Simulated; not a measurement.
# SnTeS monolayer, Janus: phonon inputs changed

Which inputs matter for the phonons of SnTeS monolayer, Janus, and which break the run?

Calculated with an electronic-structure code; DFT LDA, scalar-relativistic, plane waves, PAW.

## (1) Starting point

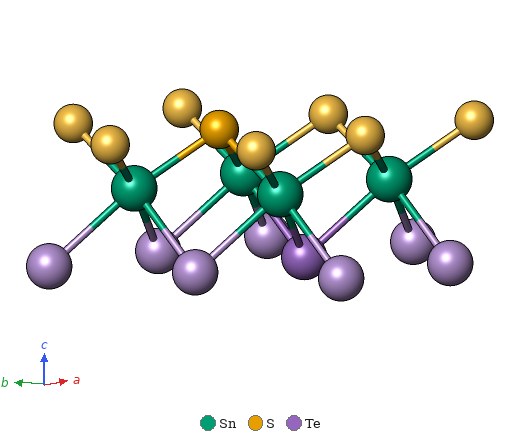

The starting structure, seen from a free direction (tin teal, sulfur orange, tellurium purple). Some periodic images of atoms are drawn too.

The cell holds 3 atoms: 1 Sn, 1 S and 1 Te. Its edges and angles: a = 3.789 Å, b = 3.789 Å, c = 30.000 Å, α = 90.0°, β = 90.0°, γ = 120.0°. Vacuum lies along c.

## (2) Modes at Γ

The cell comes from relaxations at this level that are not shown. The zone centre comes first: it holds the modes that light can see, as far as symmetry allows. No field response is asked, since the mesh shows no gap.

Contents of input.yaml:

```yaml
crystal:
  lattice:
    - [3.7894017618, 0.0, 0.0]
    - [-1.8947008809, 3.2817181909, 0.0]
    - [0.0, 0.0, 30.0]
  atoms:
    - { symbol: Sn, position: [0.0, 0.0, 0.3375562753] }
    - { symbol: S, position: [0.3333333333, 0.6666666667, 0.3844852149] }
    - { symbol: Te, position: [0.6666666667, 0.3333333333, 0.2746251765] }
  periodic: [true, true, false]
kpoints:
  mp_grid: { grid: [12, 12, 1] }
hamiltonian:
  xc: lda
scf:
  occupations: { method: methfessel_paxton, width: 0.15 }
output:
  eigenvalues: true
phonons:
  method: dfpt
```

Run with:

```bash
dft run input.yaml --threads 8 --pin off --max-ram 14336MiB --backend cpu --events-out ev --progress --plain --runs-dir out
```

Numbers of over 12 decimals in the logs are rounded to 6 here.

What it wrote:

```text
Engine: dft, aarch64-unknown-linux-gnu
Pseudopotentials: kind: paw
Pseudopotential: Sn, paw, valence charge 14, recommended cutoff 420 eV (normal), Sn.paw
Pseudopotential: S, paw, valence charge 6, recommended cutoff 420 eV (normal), S.paw
Pseudopotential: Te, paw, valence charge 16, recommended cutoff 420 eV (normal), Te.paw
Functional definition: SPW92
  exchange = slater_x
  correlation = pw_c
Crystal: 3 atoms, lattice volume = 373.072 Å³
Basis set: ecut = 420 eV, 7301 PW (Γ), exchange–correlation on 54×54×432 points (8 copies of the dense FFT grid, shifted against one another)
Bands: 22, of which v1, the nominal top of the filled ones, is band 18 counted from 1 (17 counted from 0)
Symmetry: 6 space group operations
k-points: 43 of 144 (irreducible under 2 space group operations, time reversal used)
Non-local potential: Sn, projectors of the file, l = 0: 2, l = 1: 2, l = 2: 2, l = 3: 2
Non-local potential: S, projectors of the file, l = 0: 2, l = 1: 2, l = 2: 2
Non-local potential: Te, projectors of the file, l = 0: 2, l = 1: 2, l = 2: 2, l = 3: 2
PAW form: soft (Blöchl's): semilocal exchange-correlation on the pseudo side does not see the compensation charge
PAW frozen core: Sn, regenerated for the run's functional, and the local potential with it (the file was generated under x = pbe(κ = 0.804, μ = 0.219515), c = pbe(β = 0.066725))
PAW frozen core: S, regenerated for the run's functional, and the local potential with it (the file was generated under x = pbe(κ = 0.804, μ = 0.219515), c = pbe(β = 0.066725))
PAW frozen core: Te, regenerated for the run's functional, and the local potential with it (the file was generated under x = pbe(κ = 0.804, μ = 0.219515), c = pbe(β = 0.066725))
PAW one-centre angular grid: Sn, 590 points (default); XC on 64 Gauss nodes
PAW one-centre angular grid: S, 110 points (default); XC on 64 Gauss nodes
PAW one-centre angular grid: Te, 590 points (default); XC on 64 Gauss nodes
Initial density: superposition of atomic densities (neutral atoms: chi_scale 0, normalization atom), corrected by the library's trained network
Initial wavefunctions: pseudopotential atomic-orbital guess
Functional: x = slater, c = lda
SCF iter   1: F=—  HF=-13576.595324 eV  |F-HF|=—  |Δ(HF+E_count)|=         —  Δρ=4.18e-3  dr2=3.47e-1  ethr=1.77e-3  ⟨swp⟩=15.3  Hψ=7981  notcnv=0
preconditioner: auto → LDOS  [insulator: Δε(μ)=0.172 eV  Ē_g=8.789 eV  σ=0.150 eV  W_gap=0.79  n_scr=16 (ndim 8)  ℏωp=7.7 eV  f_vac=0.757  D(μ)=0.92/eV (n_scr^D=6)  ε∞_Penn≈1.8  β→1.0]
SCF iter   2: F=—  HF=-13576.577499 eV  |F-HF|=—  |Δ(HF+E_count)|=   1.78e-2  S|Δr|=    0.00e0  Δρ=2.23e-3  dr2=1.72e-1  ethr=9.64e-4  ⟨swp⟩=3.3  Hψ=1622  notcnv=0
SCF iter   3: F=—  HF=-13576.561775 eV  |F-HF|=—  |Δ(HF+E_count)|=   1.57e-2  S|Δr|=    0.00e0  Δρ=3.86e-4  dr2=1.50e-3  ethr=4.79e-4  ⟨swp⟩=2.2  Hψ=1216  notcnv=0
SCF iter   4: F=—  HF=-13576.561370 eV  |F-HF|=—  |Δ(HF+E_count)|=   4.04e-4  S|Δr|=    0.00e0  Δρ=1.16e-4  dr2=5.20e-5  ethr=4.16e-6  ⟨swp⟩=3.2  Hψ=1763  notcnv=0
SCF iter   5: F=—  HF=-13576.561374 eV  |F-HF|=—  |Δ(HF+E_count)|=   4.08e-6  S|Δr|=    0.00e0  Δρ=2.96e-5  dr2=7.90e-6  ethr=1.45e-7  ⟨swp⟩=3.4  Hψ=2183  notcnv=0
SCF iter   6: F=—  HF=-13576.561373 eV  |F-HF|=—  |Δ(HF+E_count)|=   1.48e-6  S|Δr|=    0.00e0  Δρ=1.12e-5  dr2=6.78e-7  ethr=2.20e-8  ⟨swp⟩=2.8  Hψ=1955  notcnv=0
SCF iter   7: F=—  HF=-13576.561418 eV  |F-HF|=—  |Δ(HF+E_count)|=   4.54e-5  S|Δr|=    0.00e0  Δρ=2.85e-6  dr2=3.01e-8  ethr=1.88e-9  ⟨swp⟩=3.0  Hψ=1966  notcnv=0
SCF iter   8: F=—  HF=-13576.561418 eV  |F-HF|=—  |Δ(HF+E_count)|=   6.73e-8  S|Δr|=    0.00e0  Δρ=8.02e-7  dr2=2.29e-9  ethr=8.35e-11  ⟨swp⟩=3.3  Hψ=2139  notcnv=0
SCF iter   9: F=—  HF=-13576.561418 eV  |F-HF|=—  |Δ(HF+E_count)|=   1.54e-8  S|Δr|=    0.00e0  Δρ=2.01e-7  dr2=2.96e-10  ethr=6.37e-12  ⟨swp⟩=3.4  Hψ=2192  notcnv=0
SCF iter  10: F=—  HF=-13576.561418 eV  |F-HF|=—  |Δ(HF+E_count)|=   1.71e-9  S|Δr|=    0.00e0  Δρ=4.35e-8  dr2=1.02e-11  ethr=1.00e-12  ⟨swp⟩=3.1  Hψ=1973  notcnv=0
SCF iter  11: F=-13576.561418 eV  HF=-13576.561418 eV  |F-HF|=2.18e-11  |Δ(HF+E_count)|=  2.82e-10  S|Δr|=    0.00e0  Δρ=1.41e-8  dr2=1.41e-12  ethr=1.00e-12  ⟨swp⟩=13.7  Hψ=6797  notcnv=0
SCF 1 converged in 11 iterations: F = -13576.561418 eV  dr2 = 1.41e-12
  greatest PAW one-centre occupation: 0.999 electrons in one spin orbital (limit 2), on the Te atom at site 2 (counted from 0), in its partial waves of l = 2
DFPT response loops at Γ: preconditioner auto → none (partly filled bands, converged f_vac=0.757); β = 0.50; Broyden in place of MSR1
SCF converged after 11 iterations
Stability not checked: this state was not tested for a lower state beside it, because cold or Methfessel-Paxton smearing, or corrected tetrahedra, fill the levels in a way that the test cannot read (fill_not_monotonic; see scf.lower_state_search)
Free energy (F): -13576.561418 eV
Harris-Foulkes:  -13576.561418 eV  (|F-HF|=2.18e-11)
Internal energy: -13576.558467 eV  (E = F + TS)
E sigma→0 (E₀):  -13576.560680 eV
Entropy (-TS):   -0.002951 eV (-0.984 meV/atom)
Fermi energy:    -5.280249 eV
--- Per-component energies (eV) ---
  E_band       = -862.168903
  E_kinetic    = 477.394581
  E_local      = -58337.363697  (includes V_loc(G=0)·N_el)
  E_nonlocal   = -301.760072
  E_hartree    = 29169.124622
  E_xc         = -597.826698
  E_vxc        = -289.845441  (∫ρ·V_xc dr)
  E_paw        = -9077.356797  (= ΣΔE_a)
  E_vpaw       = -748.843297  (= ΣTr[D̂ρ^β])
  E_aug_tail   = -0.000184  (compensation charges beyond the density's cutoff)
  E_ewald      = 25089.973021
  E_core_change = 1.256757  (= ΣΔE_core)
  E_smearing   = -0.002951  (= −TS)
  E_closure    = -0.000000  (closes the sum)
  Σ components = -13576.561418   (vs F -13576.561418, Δ=0.00e0)
--- Band table (eV; the first three rows and the last of 43) ---
  k-point 0: bands = [... 14 lower, -7.2239, -7.2239, -4.9473, -4.9473, -4.7713, -2.2771, -1.5945, -1.5945]
  k-point 1: bands = [... 14 lower, -7.4573, -7.3354, -5.6386, -5.0451, -4.3762, -2.0600 (-2.0600°), -1.6122, -1.4253]
  k-point 2: bands = [... 14 lower, -7.6153, -7.3775, -6.7572, -5.2808, -4.0500, -2.3227, -1.0491, -1.0236]
  k-point 42: bands = [... 14 lower, -9.5338, -8.5837, -7.4725, -6.6372, -4.4602, -1.7419, -0.9408, -0.4065]
  ° read free of the cell's end (the report's vacuum.weakly_bound_levels)
--- Phonons (Γ-DFPT): 6 representative perturbations + reference, on 43 of 144 k-points (Σ response iterations 27) ---
  k mesh reduced under 2 symmetry operations, with k and −k counted as one. Each operation leaves every solved perturbation unchanged. A smaller set is not used because it would not reduce the number of displacements times k-points to solve
  ASR residual: 6.251e-5 → 0.000e0 eV/Å²; symmetrization residual: 1.708e-5 eV/Å²
  ASR residual per site (eV/Å²): 6.25e-5 2.03e-5 1.81e-5
  Γ frequencies (cm⁻¹): 0.00 0.00 0.00 86.65 86.65 138.78 179.18 179.18 300.24
  non-analytic LO–TO correction: not included (Born effective charges unavailable; polar crystals: no LO–TO splitting at Γ)
```

It took 43 s on 8 threads of Arm Neoverse V2, shared host; peak memory 1.8 GiB.

Numbers from this step:

```
gap on the k-mesh                                       : 0 eV
sum-rule residual before enforcement                    : 6.25e-5 eV/Å²
point group                                             : 3m
area per atom                                           : 4.145 Å²
highest optical mode at the zone centre (no LO-TO term) : 300.2 cm⁻¹
lowest optical zone-centre mode                         : 86.65 cm⁻¹
```

Patterns of degenerate modes are one choice out of their space. Modes at Γ, with each element's share of the kinetic energy:

```
mode  frequency (cm⁻¹)  symmetry  Sn %  S %  Te %
   1               0.0  acoustic    43   12    46
   2               0.0  acoustic    43   12    46
   3               0.0  acoustic    43   12    46
   4              86.7         E    37    9    54
   5              86.7         E    37    9    54
   6             138.8        A1    37    9    54
   7             179.2         E    20   80     0
   8             179.2         E    20   80     0
   9             300.2        A1    21   79     0
```

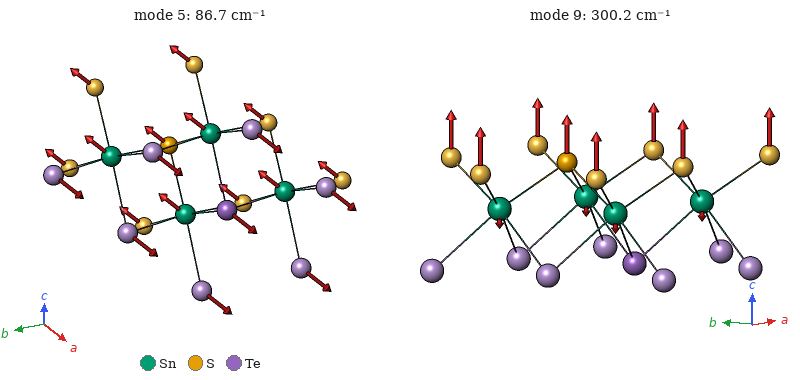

Displacement patterns of modes 5 and 9 at Γ; arrows are exaggerated. Some periodic images of atoms are drawn too.

Before it was imposed, the acoustic sum rule was missed by 6.3e-5 eV/Å². Small misses are needed for a sound result but don't prove that mesh and cutoff are converged. The lowest optical mode is real, 86.7 cm⁻¹.

## (3) Response at finite wavevector

Stability and thermal properties need the whole zone. Linear response on a 3×3×1 q mesh gives force constants as far as a supercell of that size would.

Changes to input.yaml since step 2:

```diff
@@ -20 +20,10 @@
   method: dfpt
+  qmesh: [3, 3, 1]
+  temperatures: { t_max: 1000, t_step: 50 }
+  qpath:
+    path:
+      - [0.0, 0.0, 0.0]
+      - [0.5, 0.0, 0.0]
+      - [0.33333333, 0.33333333, 0.0]
+      - [0.0, 0.0, 0.0]
+    npoints: 10
```

What it wrote:

```text
[...]
Crystal: 3 atoms, lattice volume = 373.072 Å³
Basis set: ecut = 420 eV, 7301 PW (Γ), exchange–correlation on 54×54×432 points (8 copies of the dense FFT grid, shifted against one another)
Bands: 22, of which v1, the nominal top of the filled ones, is band 18 counted from 1 (17 counted from 0)
Symmetry: 6 space group operations
k-points: 19 of 144 (time reversal used)
[...]
SCF iter   1: F=—  HF=-13576.595720 eV  |F-HF|=—  |Δ(HF+E_count)|=         —  Δρ=4.19e-3  dr2=3.51e-1  ethr=1.77e-3  ⟨swp⟩=15.1  Hψ=3495  notcnv=0
[...]
SCF iter  11: F=-13576.561418 eV  HF=-13576.561418 eV  |F-HF|=1.82e-11  |Δ(HF+E_count)|=  9.50e-10  S|Δr|=    0.00e0  Δρ=2.40e-8  dr2=2.51e-12  ethr=1.00e-12  ⟨swp⟩=13.3  Hψ=2976  notcnv=0
SCF 1 converged in 11 iterations: F = -13576.561418 eV  dr2 = 2.51e-12
[...]
phonons: the bands overlap, so this run is a metal and interpolates without the dipole-dipole term. If the crystal is really an insulator or semiconductor, its LO-TO splitting is missing
NSCF: frozen V_eff on 19 k-points
[...]
DFPT response loops at q = (0, 0, 0) (fractional): preconditioner auto → none (partly filled bands, converged f_vac=0.757); β = 0.50; Broyden in place of MSR1
[...]
SCF converged after 11 iterations
[...]
Free energy (F): -13576.561418 eV
[...]
Internal energy: -13576.558467 eV  (E = F + TS)
E sigma→0 (E₀):  -13576.560680 eV
Entropy (-TS):   -0.002951 eV (-0.984 meV/atom)
Fermi energy:    -5.280249 eV
[...]
--- Band table (eV; the first three rows and the last of 19) ---
  k-point 0: bands = [... 14 lower, -7.2239, -7.2239, -4.9473, -4.9473, -4.7713, -2.2771, -1.5945, -1.5945]
  k-point 1: bands = [... 14 lower, -7.4573, -7.3354, -5.6386, -5.0451, -4.3762, -2.0600 (-2.0600°), -1.6122, -1.4253]
  k-point 2: bands = [... 14 lower, -7.6153, -7.3775, -6.7572, -5.2808, -4.0500, -2.3227, -1.0491, -1.0236]
  k-point 18: bands = [... 14 lower, -9.5878, -9.5274, -7.3046, -6.7897, -4.7258, -1.5560, -0.9757, -0.2277]
  ° read free of the cell's end (the report's vacuum.weakly_bound_levels)
--- Phonons (Γ-DFPT): 6 representative perturbations + reference (Σ response iterations 26) ---
  ASR residual: 1.101e-4 → 0.000e0 eV/Å²; symmetrization residual: 1.855e-5 eV/Å²
  ASR residual per site (eV/Å²): 1.10e-4 2.11e-5 3.82e-5
  Γ frequencies (cm⁻¹): 0.00 0.00 0.00 86.65 86.65 138.78 179.18 179.18 300.24
--- Phonons (arbitrary-q DFPT): 3 irreducible q on the 3×3×1 mesh ---
  q = [0.0000, 0.0000, 0.0000] (star 1, of the zone-centre solve; hermiticity 3.30e-6, symmetrization 2.39e-11): -0.00 0.00 0.00 86.65 86.65 138.78 179.18 179.18 300.24
  q = [0.0000, 0.3333, 0.0000] (star 6, 9 solved perturbations on 78 of 144 k-point pairs; hermiticity 3.14e-6, symmetrization 2.80e-10): 34.76 46.90 89.35 105.30 130.89 138.54 180.22 196.89 268.46
  q = [0.3333, 0.3333, 0.0000] (star 2, 6 solved perturbations in 327 linear systems a pass and spin channel, the states on 78 of 144 k-point pairs; hermiticity 2.90e-6, symmetrization 8.65e-7): 39.62 87.32 98.55 124.36 133.09 142.20 194.93 224.79 254.09
  sum rule: each row above includes the acoustic sum rule's correction from the zone centre's row sums; it moved no ω² by more than (0.50 cm⁻¹)²
  mesh force constants: q→R imaginary residual 0.00e0; ASR residual 1.101e-4 → 0.000e0 eV/Å²; symmetrization residual 1.776e-15 eV/Å²
  interpolated dispersion: 31 rows × 9 modes
  density of states and harmonic sums: on the 21×21×1 q-mesh, interpolated from the force constants of a 3×3×1 supercell (no non-analytic term)
  largest difference from the sums on the solved wave vectors: F 2.29e-2 eV, S 2.99e-5 and C_V 7.03e-6 eV/K
  zero-point energy: 0.074033 eV/cell   skipped modes (ω ≤ 0): 16, of them read as no rigid motion or as one in doubt: 13 (2.449e-1 modes/cell left out, lowest -24.13 cm⁻¹)   left out of the sums: 2.80e-2 of the cell's modes: C_V's classical limit lies that fraction below 3 k_B per atom; for a crystal, a wire or a layer, F and S can be off by more, and a phonons.interpolated_qmesh denser along its periods is the remedy for the sampling
```

The job ended after 2.5 min (8 threads; peak memory 2.1 GiB).

Numbers from this step:

| Item | Value |
| --- | --- |
| sum-rule residual before enforcement | 1.10e-4 eV/Å² |
| lowest frequency on the path | -23.89 cm⁻¹ |
| highest frequency on the path or at a solved wavevector | 300.2 cm⁻¹ |
| lowest mode on the q mesh (acoustic modes at Γ apart) | 34.76 cm⁻¹ |

Frequencies (cm⁻¹) solved at each irreducible wavevector; negative means imaginary. Frequencies by wavevector, by row:

```csv
q in reciprocal lattice units,star,mode 1,mode 2,mode 3,mode 4,mode 5,mode 6,mode 7,mode 8,mode 9
0 0 0,1,0,0,0,86.7,86.7,138.8,179.2,179.2,300.2
0 0.3333 0,6,34.8,46.9,89.3,105.3,130.9,138.5,180.2,196.9,268.5
0.3333 0.3333 0,2,39.6,87.3,98.5,124.4,133.1,142.2,194.9,224.8,254.1
```

Symmetry leaves 3 wavevectors to solve. The lowest mode among them, the acoustic zeros apart, lies at q = (0, 0.333, 0) and is real, 34.8 cm⁻¹. Between them the interpolated path dips to 24i cm⁻¹.

## (4) Test: finite displacements in a 5×5×3 supercell

The change under test: finite displacements in a 5×5×3 supercell. Against the base run the input also has a cap on SCF iterations.

Changes to input.yaml since step 3:

```diff
@@ -16,2 +16,3 @@
   occupations: { method: methfessel_paxton, width: 0.15 }
+  max_iter: 80
 output:
@@ -19,4 +20,4 @@
 phonons:
-  method: dfpt
-  qmesh: [3, 3, 1]
+  method: fd
+  supercell: [5, 5, 3]
   temperatures: { t_max: 1000, t_step: 50 }
```

What it wrote:

```text
Error: 2 input errors — fix all and re-run
  1. invalid value for `phonons.supercell`: axis 0: the count 5 must divide kpoints.mp_grid.grid dimension 12 — the displaced supercells solve the k-mesh folded onto them, whose points must be the deck's own; the next dimension that the batch's repeats divide is 15
  2. invalid value for `phonons.supercell`: axis 1: the count 5 must divide kpoints.mp_grid.grid dimension 12 — the displaced supercells solve the k-mesh folded onto them, whose points must be the deck's own; the next dimension that the batch's repeats divide is 15
```

Wall time 0.01 s (8 threads); peak memory 0.08 GiB.

The program refused the input before any cycle.

The program's message: “Error: 2 input errors — fix all and re-run
  1. invalid value for `phonons.supercell`: axis 0: the count 5 must divide kpoints.mp_grid.grid dimension 12 — the displaced supercells solve the k-mesh fol …”

The fault put into the input: a supercell that doesn't divide the k mesh.

(Part 1 of 2 ends here.)

[Logs are printed without paths, hosts, clocks, repeated set-up lines and the standing remarks that a program may print on its own settings, such as how far it seeks lower states.]

[Hosts, paths, dates, database ids (printed as entryN), source tags and the programs' standing remarks are cut or masked in the printed files.]
